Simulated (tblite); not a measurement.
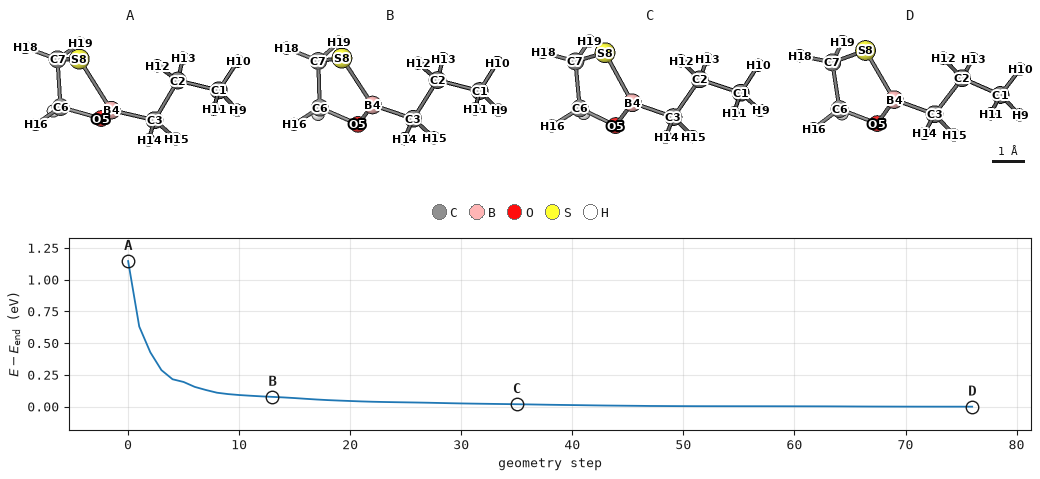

Frames of a relaxation of C5H11BOS, marked on the history of the run. The picture is a ball-and-stick view, seen at a tilt.

The calculation used GFN2-xTB geometry optimisation, gas phase (tblite). 

Describe the path.

Answer. Over 76 geometry steps the energy falls by 1.147 eV. An H atom moves most after the best rigid fit: 0.56 Å. Largest moves by element: H 0.56 Å, S 0.40 Å, B 0.39 Å, O 0.33 Å, C 0.21 Å. Near-neighbour distances that change, for instance: B–O 1.458 → 1.339 Å, B–S 1.924 → 1.816 Å, C–O 1.362 → 1.410 Å, C–H 1.135 → 1.092 Å. Bond angles that change, for instance: O–B–S 99.9° → 112.3°, C–C–S 96.5° → 106.8°, O–C–H 116.5° → 107.5°. Groups turn about C–O by about 45°, C–C by about 30°. Cost: 0.91 s on 1 thread of Arm Neoverse N1, with other jobs on the host. From step 0 to 13: the O atom moves most (0.27 Å), energy −1.070 eV. From step 13 to 35: an H atom moves most (0.32 Å), energy −0.058 eV. From step 35 to 76: an H atom moves most (0.22 Å), energy −0.019 eV.

```tsv
step	E − E(0), eV
0	0.0000
1	-0.5155
2	-0.7192
3	-0.8595
4	-0.9314
5	-0.9530
6	-0.9915
7	-1.0160
8	-1.0374
9	-1.0483
10	-1.0557
13	-1.0703
17	-1.0911
20	-1.1028
24	-1.1121
27	-1.1164
31	-1.1234
34	-1.1270
38	-1.1325
41	-1.1361
45	-1.1402
48	-1.1424
52	-1.1438
55	-1.1440
59	-1.1444
62	-1.1448
66	-1.1462
69	-1.1469
73	-1.1473
76	-1.1475
```
